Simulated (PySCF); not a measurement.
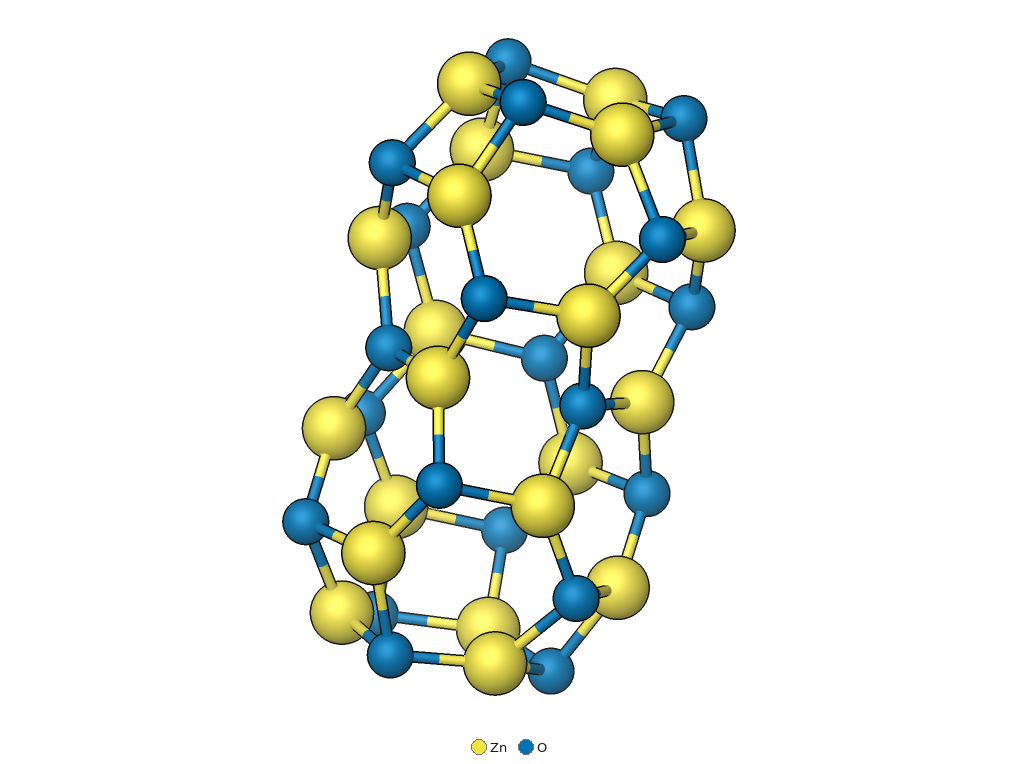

The geometry was computed by an optimisation with GFN2-xTB. No frequency run is at hand to confirm it as a minimum. Properties computed with PBE/def2-SVP, gas phase (PySCF 2.14.0). Excitations: vertical, linear response.

**Give the mean static polarisability at this level.**

406.5 bohr³.

**Estimate the lowest vertical singlet excitation.**

2.42 eV.

**Estimate the HOMO energy (Kohn–Sham orbital).**

−5.48 eV.

**Give the HOMO–LUMO gap at this level.**

2.40 eV.

The geometry is semi-empirical. Around Zn such bond lengths and angles can be off by a tenth of an ångström or more and by several degrees, and values that hang on the shape move with them.

Run time: the TDDFT PBE/def2-SVP run behind this (42 atoms in its input) took 82 s of wall time on 8 threads of Intel Xeon 6975P-C, with a peak memory of 5.4 GiB. The host was shared with other jobs, which can slow a run.
